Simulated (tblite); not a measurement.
**AsNH4 (SMILES N[AsH2]) at GFN2-xTB**

Wanted: a geometry optimisation of AsNH4. 

Program for the calculation: tblite 0.8.0.

11 further runs of the same task are left out: 11 set aside as unsound or not needed.

## Step 1: The system as given

AsNH4 has 6 atoms, charge 0, and is taken as a singlet. SMILES: `N[AsH2]`. Geometry: a GFN2-xTB relaxation, a rough one for these elements and not checked as a minimum. This is one conformer, not always the lowest. The run starts from this shape.

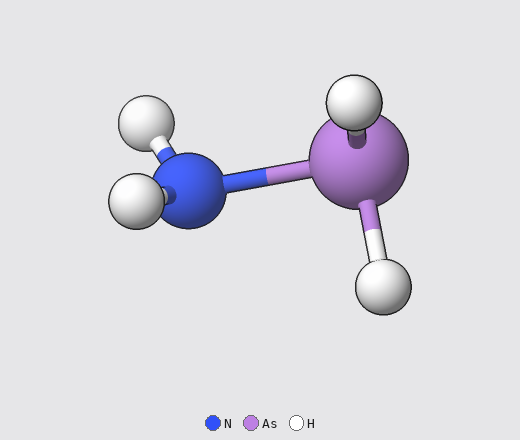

Viewed from a chosen angle; nitrogen blue, arsenic purple, hydrogen white.

## Step 2: A geometry optimisation at GFN2-xTB

Input file start.xyz:

```xyz
6
start geometry
N     -0.251920    -0.896430    -0.049280
As    -0.551820     0.919720    -0.054490
H      0.717050    -1.174710     0.059160
H     -0.799360    -1.377340     0.654690
H      0.215760     1.147030    -1.325450
H      0.670290     1.381720     0.715370
```

Input file xtb_job.py:

```python
import json
import numpy as np
from tblite.interface import Calculator
from tblite.interface import symbols_to_numbers
from scipy.optimize import minimize

symbols = list(map(str, np.loadtxt("start.xyz", skiprows=2, usecols=0, dtype=str, ndmin=1)))
numbers = np.array(symbols_to_numbers(symbols))
positions = np.loadtxt("start.xyz", skiprows=2, usecols=(1, 2, 3), ndmin=2) / 0.529177210903

tb = Calculator("GFN2-xTB", numbers, positions, charge=0, uhf=0)
tb.set("verbosity", 0)
tb.set("accuracy", 0.01)
last, frames, energies, grads = [None], [], [], []

def fun(x):
    tb.update(x.reshape(-1, 3))
    last[0] = tb.singlepoint(last[0])
    return float(last[0].get('energy')), last[0].get('gradient').ravel()

def show(x):
    e, g = fun(x)
    frames.append(x.reshape(-1, 3).tolist())
    energies.append(e)
    grads.append(g.reshape(-1, 3).tolist())
    print(f"{len(energies) - 1:4d} {e:16.9f} {np.abs(g).max():12.3e} {np.linalg.norm(g):12.3e}")

print("step      energy/Eh       max grad     grad norm")
show(positions.ravel())
opt = minimize(fun, positions.ravel(), jac=True, method="BFGS", callback=show, options={"gtol": 3e-05, "maxiter": 500})
print("converged:", opt.success, "-", opt.message)
fun(opt.x)
res = last[0]
final = opt.x.reshape(-1, 3)
print("final geometry (angstrom)")
for s, p in zip(symbols, final * 0.529177210903):
    print(f"{s:<2} {p[0]:12.6f} {p[1]:12.6f} {p[2]:12.6f}")
print(f"total energy: {res.get('energy') * 2625.4996:.8f} kJ/mol")
eps = np.atleast_2d(res.get("orbital-energies")) * 27.211386
occ = np.atleast_2d(res.get("orbital-occupations"))
filled = occ.sum(axis=0) if eps.shape[0] == 1 else occ[0]
homo = np.nonzero(filled > 0.5)[0].max()
print("  MO   occupation   energy/eV")
for i in range(max(0, homo - 4), min(eps.shape[1], homo + 5)):
    print(f"{i + 1:4d} {filled[i]:10.4f} {eps[0, i]:12.4f}")
mu = res.get("dipole") * 2.541746
print(f"Dipole moment: {np.linalg.norm(mu):.4f} D, components " + " ".join(f"{c:.4f}" for c in mu))
q = res.get("charges")
print("Charges:", " ".join(f"{s}{i + 1}={c:+.4f}" for i, (s, c) in enumerate(zip(symbols, q))))
out = {k: np.asarray(res.get(k)).tolist() for k in ("energy", "gradient", "charges", "dipole", "orbital-energies", "orbital-occupations")}
out.update(symbols=symbols, positions=(positions * 0.529177210903).tolist(), final=final.tolist(), frames=frames, step_energies=energies, grads=grads, success=bool(opt.success))
json.dump(out, open("results.json", "w"))
```

Started as:

```console
$ python xtb_job.py
```

Log:

```text
step      energy/Eh       max grad     grad norm
   0     -7.310227800    5.776e-04    8.244e-04
   1     -7.310228252    1.891e-04    4.009e-04
   2     -7.310228483    1.977e-04    3.690e-04
   3     -7.310228771    2.624e-04    4.012e-04
   4     -7.310228966    1.875e-04    2.991e-04
   5     -7.310229047    8.778e-05    1.612e-04
   6     -7.310229079    5.875e-05    1.231e-04
   7     -7.310229104    7.454e-05    1.244e-04
   8     -7.310229126    5.919e-05    1.180e-04
   9     -7.310229147    5.777e-05    1.086e-04
  10     -7.310229168    5.408e-05    1.121e-04
  11     -7.310229190    6.543e-05    1.143e-04
  12     -7.310229208    5.547e-05    9.729e-05
  13     -7.310229220    3.529e-05    8.272e-05
  14     -7.310229233    4.675e-05    9.160e-05
  15     -7.310229250    5.641e-05    1.112e-04
  16     -7.310229267    5.411e-05    1.044e-04
  17     -7.310229279    2.972e-05    6.948e-05
converged: True - Optimization terminated successfully.
final geometry (angstrom)
N     -0.251592    -0.897391    -0.051108
As    -0.551494     0.919536    -0.054540
H      0.716495    -1.174973     0.061788
H     -0.798768    -1.376481     0.654532
H      0.214575     1.148508    -1.325767
H      0.670783     1.380791     0.715095
total energy: -19193.00404678 kJ/mol
  MO   occupation   energy/eV
   3     2.0000     -14.0413
   4     2.0000     -12.9386
   5     2.0000     -12.0702
   6     2.0000     -10.9492
   7     2.0000     -10.5534
   8     0.0000      -4.5039
   9     0.0000      -4.0262
  10     0.0000      -0.1543
  11     0.0000       1.1977
Dipole moment: 1.8258 D, components 0.9780 -1.0371 1.1407
Charges: N1=-0.3546 As2=+0.1183 H3=+0.1589 H4=+0.1547 H5=-0.0281 H6=-0.0493
```

Run time: 0.91 s. Hardware: 1 thread of Arm Neoverse N1, shared host; peak memory 0.084 GiB.

Step by step:

```tsv
step	energy from the first frame kept (eV)	largest force (eV/Å)
0	0.0000	0.0307
1	0.0000	0.0129
2	0.0000	0.0137
3	0.0000	0.0156
4	0.0000	0.0106
5	0.0000	0.0047
6	0.0000	0.0040
7	0.0000	0.0048
8	0.0000	0.0035
9	0.0000	0.0035
10	0.0000	0.0032
11	0.0000	0.0040
12	0.0000	0.0033
13	0.0000	0.0025
14	0.0000	0.0034
15	0.0000	0.0034
16	0.0000	0.0036
17	0.0000	0.0020
```

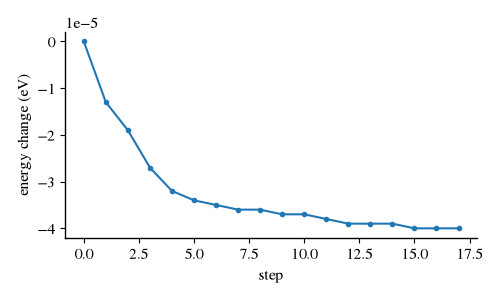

Energy along the run.

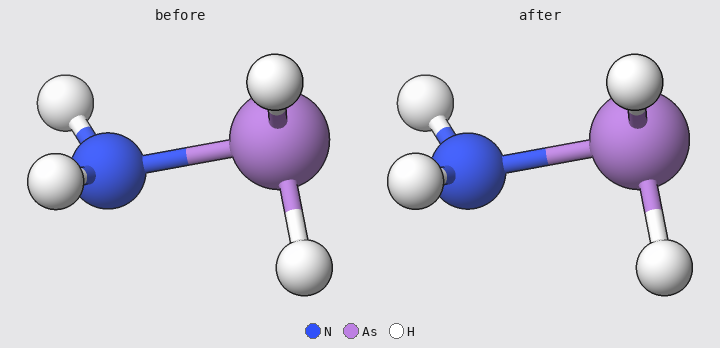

Before and after, at one scale.

After the run. Bond lengths: N1–As2 1.842 Å, N1–H3 1.013 Å, N1–H4 1.013 Å, As2–H5 1.502 Å, As2–H6 1.516 Å. Angles: N1–As2–H5 94.0°, N1–As2–H6 99.7°, As2–N1–H3 115.2°, As2–N1–H4 112.3°, H5–As2–H6 88.4°, H3–N1–H4 108.0°.

## Step 3: Outcome

Level: GFN2-xTB.

| quantity | value |
| --- | --- |
| total energy at the end | -7.31023 Eh |
| dipole moment | 1.83 D |
| HOMO energy | -10.55 eV |
| LUMO energy | -4.50 eV |
| HOMO–LUMO gap | 6.05 eV |

In words: At the final geometry: Bond lengths: N1–As2 1.842 Å, N1–H3 1.013 Å, N1–H4 1.013 Å, As2–H5 1.502 Å, As2–H6 1.516 Å. Angles: N1–As2–H5 94.0°, N1–As2–H6 99.7°, As2–N1–H3 115.2°, As2–N1–H4 112.3°, H5–As2–H6 88.4°, H3–N1–H4 108.0°. The optimisation took 17 steps and changed the energy by -0.000 eV. Mulliken charges run from -0.35 on N1 to +0.16 on H3.
